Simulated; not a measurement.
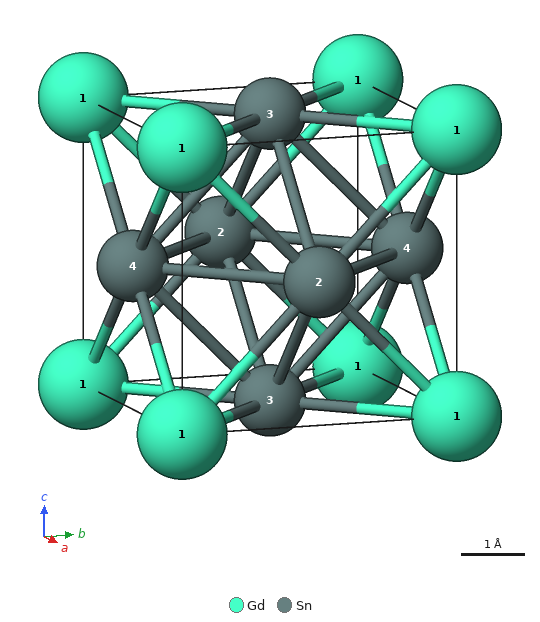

**Figure 1.** The structure (ball-and-stick view of the cell of the calculation, seen slightly off an axis; atoms are numbered from 1 in the order of the input). An atom can appear more than once, as a periodic image. Near neighbours in the periodic cell (some may lie outside the picture): Gd has 12 Sn at 3.30 Å; Sn has 4 Gd at 3.30 Å and 8 Sn at 3.30 Å.

## Single-point calculation of GdSn3

GdSn3 (4 atoms in the cell), computed with DFT PBE+U, scalar-relativistic, plane waves, PAW, Ueff = 4 eV on Gd f, spin-polarised.

It belongs to a series of runs on one base structure; here: coarse mesh, to find the state of the open shells. Figures and captions count atoms from 1; the log counts them from 0 in places.

Log:
```
Gd: projections on atomic orbitals take those of the free atom [Kr 4d10] 4f7 5s2 5p6 5d1 6s2, of charge +0.00 (hamiltonian.pseudopotentials.projection_atoms); the dataset's partial waves leave at most 2.5e-4 of an orbital's norm unspanned inside its sphere
Sn: projections on atomic orbitals take those of the free atom [Kr] 4d10 5s2 5p2, of charge +0.00 (hamiltonian.pseudopotentials.projection_atoms); the dataset's partial waves leave at most 5.0e-6 of an orbital's norm unspanned inside its sphere
Engine: dft, aarch64-unknown-linux-gnu
Pseudopotentials: kind: paw
Pseudopotential: Gd, paw, valence charge 18, recommended cutoff 420 eV (normal), Gd.paw
Pseudopotential: Sn, paw, valence charge 14, recommended cutoff 420 eV (normal), Sn.paw
Functional definition: PBE
  parameter kappa = 0.804
  parameter beta = 0.06672455060314922
  exchange = pbe_x(kappa = kappa, mu = beta*pi^2/3)
  correlation = pbe_c(beta = beta)
Crystal: 4 atoms, lattice volume = 101.848 Å³
Basis set: ecut = 420 eV, 1935 PW (Γ), exchange–correlation on 64×64×64 points (8 copies of the dense FFT grid, shifted against one another)
Bands: 41, of which v1, the nominal top of the filled ones, is band 30 counted from 1 (29 counted from 0)
Symmetry: 48 space group operations
Space group: Pm-3m (ITA 221), of the structure as read, at distance tolerance 4.7e-5 Å
Magnetic group: BNS 221.92 (UNI 1594), of the structure as read, at distance tolerance 4.7e-5 Å
k-points: 4 of 27
Non-local potential: Gd, projectors of the file, l = 0: 3, l = 1: 2, l = 2: 2, l = 3: 3
Non-local potential: Sn, projectors of the file, l = 0: 2, l = 1: 2, l = 2: 2, l = 3: 2
PAW form: soft (Blöchl's): semilocal exchange-correlation on the pseudo side does not see the compensation charge
PAW one-centre angular grid: Gd, 590 points (default); XC on 64 Gauss nodes
PAW one-centre angular grid: Sn, 590 points (default); XC on 64 Gauss nodes
Initial density: superposition of atomic densities (chi_scale 0.1, normalization cell, long waves kept (reshape's long-wave potential 0.00 eV rms))
Starting moments: Σ|m| = 7 μB on 1 of 4 sites
Initial wavefunctions: pseudopotential atomic-orbital guess
Functional: x = pbe(κ = 0.804, μ = 0.2195149727645171), c = pbe(β = 0.06672455060314922)
SCF iter   1: F=—  HF=-27407.422370 eV  |F-HF|=—  |Δ(HF+E_count)|=         —  Δρ=2.18e-2 (↑2.18e-2 ↓2.01e-2)  dr2=3.77e0  dr2_m=1.17e-1  M=6.815 μB ∫|m|=7.076 μB  β_m=0.30  ethr=3.10e-3  ⟨swp⟩=7.8  Hψ=1338  notcnv=0
Mixer restart at iter 1: flushing history
preconditioner: auto → Resta (q_TF=auto, 2.498 Å⁻¹)  ε∞=3.8  [insulator: Δε(μ)=0.191 eV  Ē_g=16.680 eV  σ=0.050 eV  W_gap=0.58  n_scr=26 (ndim 8)  ℏωp=28.0 eV  f_vac=0.000  D(μ)=4.91/eV (n_scr^D=32)  ε∞_Penn≈3.8]
spin=Collinear: Resta preconditioning applied to the charge; magnetization (m = ρ↑ − ρ↓) channel mixes plain (no charge-response kernel on spin).
SCF iter   2: F=—  HF=-27406.624220 eV  |F-HF|=—  |Δ(HF+E_count)|=   7.98e-1  Δρ=1.69e-2 (↑1.23e-2 ↓1.69e-2)  dr2=1.12e0  dr2_m=8.53e-2  M=6.815 μB ∫|m|=7.100 μB  β_m=0.48  ethr=3.10e-3  ⟨swp⟩=3.1  Hψ=515  notcnv=0  defer=24
SCF iter   3: F=—  HF=-27406.489820 eV  |F-HF|=—  |Δ(HF+E_count)|=   1.34e-1  Δρ=8.87e-3 (↑5.93e-3 ↓8.87e-3)  dr2=6.26e-2  dr2_m=3.95e-2  M=6.815 μB ∫|m|=7.151 μB  β_m=0.60  ethr=1.87e-3  ⟨swp⟩=3.6  Hψ=650  notcnv=0  defer=24
SCF iter   4: F=—  HF=-27406.576552 eV  |F-HF|=—  |Δ(HF+E_count)|=   8.67e-2  Δρ=6.09e-3 (↑1.08e-3 ↓6.09e-3)  dr2=4.46e-2  dr2_m=9.03e-3  M=6.815 μB ∫|m|=7.218 μB  β_m=0.75  ethr=1.04e-4  ⟨swp⟩=2.4  Hψ=646  notcnv=0  defer=25
SCF iter   5: F=—  HF=-27406.632773 eV  |F-HF|=—  |Δ(HF+E_count)|=   5.62e-2  Δρ=1.02e-3 (↑3.71e-4 ↓1.02e-3)  dr2=2.56e-3  dr2_m=1.64e-4  M=6.816 μB ∫|m|=7.274 μB  β_m=0.79  ethr=7.43e-5  ⟨swp⟩=3.1  Hψ=676  notcnv=0  defer=25
SCF iter   6: F=—  HF=-27406.633567 eV  |F-HF|=—  |Δ(HF+E_count)|=   7.94e-4  Δρ=1.69e-4 (↑1.31e-4 ↓1.69e-4)  dr2=3.81e-5  dr2_m=8.91e-6  M=6.816 μB ∫|m|=7.280 μB  β_m=0.89  ethr=4.27e-6  ⟨swp⟩=2.2  Hψ=650  notcnv=0  defer=24
SCF iter   7: F=—  HF=-27406.633634 eV  |F-HF|=—  |Δ(HF+E_count)|=   6.71e-5  Δρ=2.90e-5 (↑2.90e-5 ↓1.22e-5)  dr2=7.28e-7  dr2_m=1.46e-7  M=6.817 μB ∫|m|=7.281 μB  β_m=0.93  ethr=6.35e-8  ⟨swp⟩=2.1  Hψ=568  notcnv=0  defer=24
SCF iter   8: F=—  HF=-27406.633636 eV  |F-HF|=—  |Δ(HF+E_count)|=   1.64e-6  Δρ=5.37e-6 (↑3.85e-6 ↓5.37e-6)  dr2=4.48e-8  dr2_m=6.59e-9  M=6.817 μB ∫|m|=7.282 μB  β_m=0.96  ethr=1.21e-9  ⟨swp⟩=2.2  Hψ=569  notcnv=0  defer=24
SCF iter   9: F=—  HF=-27406.633636 eV  |F-HF|=—  |Δ(HF+E_count)|=   1.74e-7  Δρ=1.30e-6 (↑1.10e-6 ↓1.30e-6)  dr2=6.84e-9  dr2_m=1.46e-10  M=6.817 μB ∫|m|=7.282 μB  β_m=0.98  ethr=7.47e-11  ⟨swp⟩=2.0  Hψ=568  notcnv=0  defer=24
SCF iter  10: F=-27406.633636 eV  HF=-27406.633636 eV  |F-HF|=7.28e-12  |Δ(HF+E_count)|=  5.38e-10  Δρ=1.56e-7 (↑1.49e-7 ↓1.56e-7)  dr2=7.57e-11  dr2_m=1.87e-12  M=6.817 μB ∫|m|=7.282 μB  ethr=1.14e-11  ⟨swp⟩=8.1  Hψ=1201  notcnv=0
SCF 1 converged in 10 iterations: F = -27406.633636 eV  dr2 = 7.57e-11
  greatest PAW one-centre occupation: 0.998 electrons in one spin orbital (limit 2), on the Gd atom at site 0 (counted from 0), in its partial waves of l = 0
```

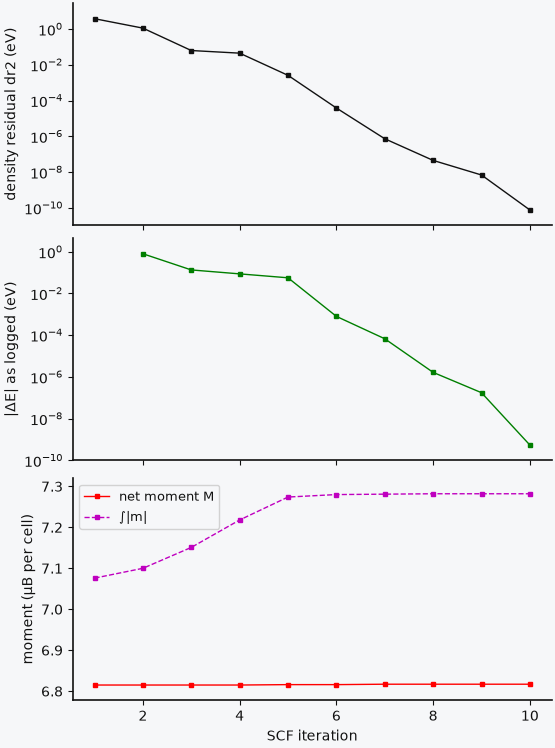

**Figure 2.** Convergence of the self-consistent field: density residual dr2, size of the energy change and magnetic moment against the SCF iteration. The residual falls at every step. The net moment stays at 6.8 μB per cell.

```
SCF converged after 10 iterations
Magnetization: 6.8167 μB (33.4083 up, 26.5917 down)
Absolute magnetization: 7.2820 μB (∫|ρ↑−ρ↓|, with the PAW one-centre terms)
Spin contamination: 0.1673 ħ² per cell (⟨S²⟩ above its minimum at these occupations)
Per-site moments (μB) at R_I (Å): [(7.015706939328327, 1.3621529905541505), (-0.054589410024922985, 1.3621529905541505), (-0.054589410024924574, 1.3621529905541505), (-0.05458941002492309, 1.3621529905541505)]
Free energy (F): -27406.633636 eV
Harris-Foulkes:  -27406.633636 eV  (|F-HF|=7.28e-12)
Internal energy: -27406.627407 eV  (E = F + TS)
E sigma→0 (E₀):  -27406.630522 eV
Entropy (-TS):   -0.006229 eV (-1.557 meV/atom)
Fermi energy:    13.671567 eV
--- Per-component energies (eV) ---
  E_band       = -189.325669
  E_kinetic    = 966.330705
  E_local      = -4219.029659  (includes V_loc(G=0)·N_el)
  E_nonlocal   = 190.687786
  E_hartree    = 2300.304252
  E_xc         = -1383.305833
  E_vxc        = -544.418826  (∫ρ·V_xc dr)
  E_hubbard    = 0.167449  (on-site DFT+U / exact-exchange correction)
  E_vhub       = -13.818283  (the Hubbard potential's part of the band-sum identity)
  E_paw        = -18858.360475  (= ΣΔE_a)
  E_vpaw       = -1169.685940  (= ΣTr[D̂ρ^β])
  E_aug_tail   = -0.000001  (compensation charges beyond the density's cutoff)
  E_ewald      = -6403.421632
  E_smearing   = -0.006229  (= −TS)
  E_closure    = 0.000000  (closes the sum)
  Σ components = -27406.633636   (vs F -27406.633636, Δ=0.00e0)
--- Forces (eV/Å), atoms counted from 1 ---
  atom   1  Gd    -0.00000000     0.00000000    -0.00000000
  atom   2  Sn     0.00000000    -0.00000000    -0.00000000
  atom   3  Sn    -0.00000000    -0.00000000     0.00000000
  atom   4  Sn     0.00000000    -0.00000000    -0.00000000
  max |Σ_I F_I| component: 7.64e-29 eV/Å
--- Stress (GPa, compression-positive) ---
        1.976847      -0.000000      -0.000000
       -0.000000       1.976847       0.000000
        0.000000       0.000000       1.976847
  P = ⅓ Tr σ = 1.9768 GPa (19.768 kbar)
--- Band table (eV; the first three rows and the last of 8) ---
  k-point 0 ↑: bands = ["-32.5178", "-9.9175", "-9.9175", "-9.9175", "-8.4404", "-8.4283", "-8.4283", "-8.4283", "-8.2763", "-8.2763", "-8.2541", "-8.2541", "-8.2268", "-8.2268", "-8.2268", "-8.1486", "-8.1486", "-8.1486", "-8.1027", "2.2847", "5.8698", "5.8698", "5.8698", "5.8715", "5.8715", "5.8715", "5.8780", "7.9428", "7.9428", "10.2208", "10.2208", "10.2208", "14.3343", "14.3343", "14.3343", "14.5558", "15.1283", "15.1283", "15.2421", "15.2421", "15.2421"]
  k-point 1 ↑: bands = ["-32.5173", "-9.9619", "-9.9348", "-9.9348", "-8.4218", "-8.3900", "-8.3586", "-8.3586", "-8.2956", "-8.2652", "-8.2565", "-8.2333", "-8.2289", "-8.2209", "-8.2209", "-8.2032", "-8.2032", "-8.1485", "-8.1343", "3.1000", "5.5711", "5.8405", "5.8728", "5.8728", "5.8771", "5.8838", "5.8838", "5.8948", "8.5295", "10.3216", "10.3216", "11.7449", "12.0933", "13.1488", "13.1488", "14.4401", "15.1809", "15.5352", "16.1800", "16.1800", "17.7356"]
  k-point 2 ↑: bands = ["-32.5169", "-9.9639", "-9.9509", "-9.9501", "-8.3777", "-8.3698", "-8.3447", "-8.3296", "-8.3184", "-8.2821", "-8.2656", "-8.2317", "-8.2208", "-8.2145", "-8.2112", "-8.2091", "-8.2012", "-8.1968", "-8.1444", "3.8241", "5.7510", "5.8132", "5.8701", "5.8741", "5.8748", "5.8826", "5.8871", "6.1388", "6.4319", "9.6915", "10.8521", "11.4485", "11.9029", "13.7728", "13.8338", "14.3934", "14.4225", "15.2965", "16.6365", "17.4869", "17.5199"]
  k-point 3 ↓: bands = ["-29.4358", "-8.4081", "-8.3871", "-8.3647", "-8.3647", "-8.3298", "-8.3298", "-8.3083", "-8.2864", "-8.2755", "-8.2755", "-8.2429", "-8.2429", "-8.1856", "-8.1856", "-8.1407", "-7.6849", "-7.6849", "-7.6316", "4.4880", "6.2036", "6.2036", "8.7195", "10.3227", "10.3227", "10.7789", "14.7376", "14.7376", "14.8679", "15.0441", "15.0441", "15.0714", "15.1477", "15.5238", "15.5238", "15.5592", "16.4074", "16.4074", "17.6361", "17.6361", "17.8421"]
Occupation matrices written to [file]
--- Löwdin populations: 4 sites ---
  site symbol       q [e]    m [muB]
     0     Gd     17.8823     7.0832
     1     Sn     13.9977    -0.0862
     2     Sn     13.9977    -0.0862
     3     Sn     13.9977    -0.0862
  spilling = 0.002074 (of n_electrons = 60.000000)
--- Occupation matrices: 1 shell (run DFT+U table (all-electron-ortho-atomic); ε = 1.32e-4) ---
  Gd0 f_4F: site group Oh (m-3m)
  Gd0 f_4F up     Tr n = 6.9958  λ = 0.999 0.999 0.999 1.000 1.000 1.000 1.000  [3× z(x2-y2) 0.33 (T2u 1.00) T2u(1.00) | 4× z3 0.25 (T1u 0.75) T1u(0.75)]
  Gd0 f_4F dn     Tr n = 0.0808  λ = 0.002 0.006 0.006 0.006 0.020 0.020 0.020  [xyz 1.00 (A2u 1.00) A2u(1.00) | 3× z3 0.33 (T1u 1.00) T1u(1.00) | 3× z(x2-y2) 0.33 (T2u 1.00) T2u(1.00)]
  Tr n, λ and their labels are of the run-group-symmetrised matrices; stabiliser: 48 of 96 elements of G0×{1,Θ} (closed), max defect 4.1e-15 at τ = 2.8e-5
```

File populations.tsv:
```
# site	symbol	l	j	q_up	q_dn
# orbitals = lowdin
# n_electrons = 60.000000
# spilling = 0.002074
# projection_atom_Gd: [Kr 4d10] 4f7 5s2 5p6 5d1 6s2
# projection_atom_Sn: [Kr] 4d10 5s2 5p2
0	Gd	0_5S	-	0.980889	0.984005
0	Gd	0_6S	-	0.219886	0.200875
0	Gd	1_5P	-	2.988888	2.984041
0	Gd	2_5D	-	1.295957	1.142772
0	Gd	3_4F	-	6.997150	0.087845
1	Sn	0_5S	-	0.745382	0.763310
1	Sn	1_5P	-	1.214621	1.282941
1	Sn	2_4D	-	4.995786	4.995705
2	Sn	0_5S	-	0.745382	0.763310
2	Sn	1_5P	-	1.214621	1.282941
2	Sn	2_4D	-	4.995786	4.995705
3	Sn	0_5S	-	0.745382	0.763310
3	Sn	1_5P	-	1.214621	1.282941
3	Sn	2_4D	-	4.995786	4.995705
```

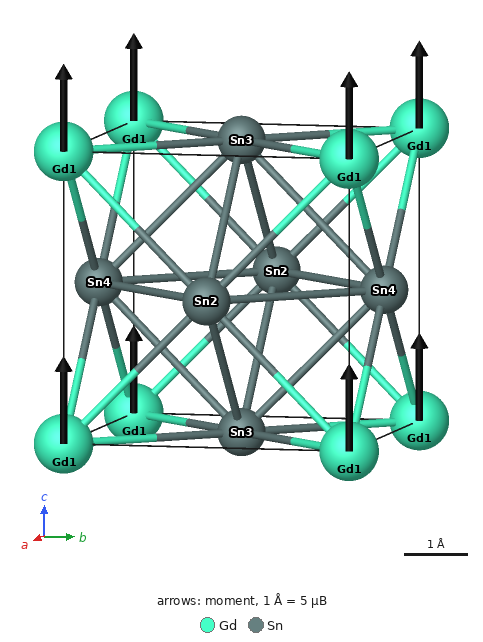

**Figure 3.** Magnetic moments of the sites as black arrows (ball-and-stick view of the cell of the calculation, seen slightly off an axis; atoms are numbered from 1 in the order of the input); small moments hardly show. The run is collinear, so the axis drawn is arbitrary. Site moments: Gd1 (7.02 μB); all 3 Sn atoms (−0.05 μB). They are counted near the atoms and needn't add up to the moment of the cell.

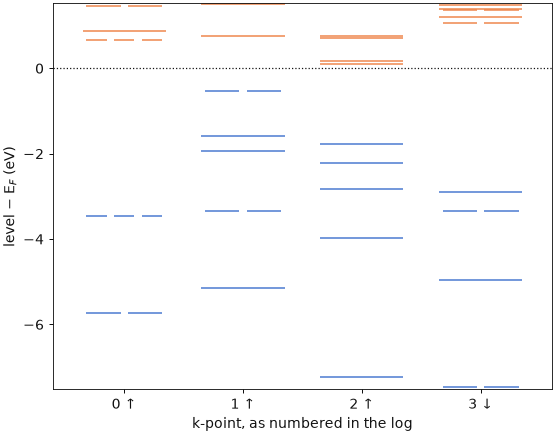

**Figure 4.** Kohn–Sham levels near the Fermi level (dotted) at the few k-points that the log prints; levels within 0.02 eV of each other stand side by side. The system is metallic on the full mesh.

The run was set up as follows.

Input:
```yaml
crystal:
  lattice:
    - [4.6700005655, 0.0, 0.0]
    - [0.0, 4.6700005655, 0.0]
    - [0.0, 0.0, 4.6700005655]
  atoms:
    - { symbol: Gd, position: [0.0, 0.0, 0.0], spin: 7.0 }
    - { symbol: Sn, position: [0.0, 0.5, 0.5] }
    - { symbol: Sn, position: [0.5, 0.5, 0.0] }
    - { symbol: Sn, position: [0.5, 0.0, 0.5] }
basis:
  ecutwfc: 420
  ecutrho_ratio: 4
kpoints:
  mp_grid: { grid: [3, 3, 3] }
hamiltonian:
  xc: pbe
  hubbard: { sites: [{ species: Gd, l: f, u_eff: 4.0 }] }
scf:
  occupations: { method: gaussian, width: 0.05 }
output:
  forces: true
  stress: true
  eigenvalues: true
  populations: true
  hubbard: { sites: [{ species: Gd, l: f }] }
magnetization:
  spin_polarized: true
```

Launched with:
```bash
dft run input.yaml --threads 4 --pin off --max-ram 9216MiB --backend cpu --events-out ev --progress --plain --runs-dir out
```

Key numbers:

| quantity | value |
| --- | --- |
| outcome | converged |
| space group (tolerance 0.01 Å) | Pm-3m (221) |
| electrons treated | 60 |
| free energy | −27406.6336 eV |
| Fermi energy | 13.672 eV |
| gap on the k-point mesh | none (metallic) |
| net moment of the cell | 6.82 μB |
| integrated absolute moment | 7.28 μB |
| pressure | 1.98 GPa |
| largest force (length of the vector) | under 0.001 eV/Å |
| hardware | 4 threads of Arm Neoverse V2, 112 GiB of memory available, shared host |
| wall time | 1.7 s (CPU time 5.2 s) |
| peak memory | 0.42 GiB |

Notes:

DFT+U on an f shell has many self-consistent states, and spin–orbit coupling is left out here.
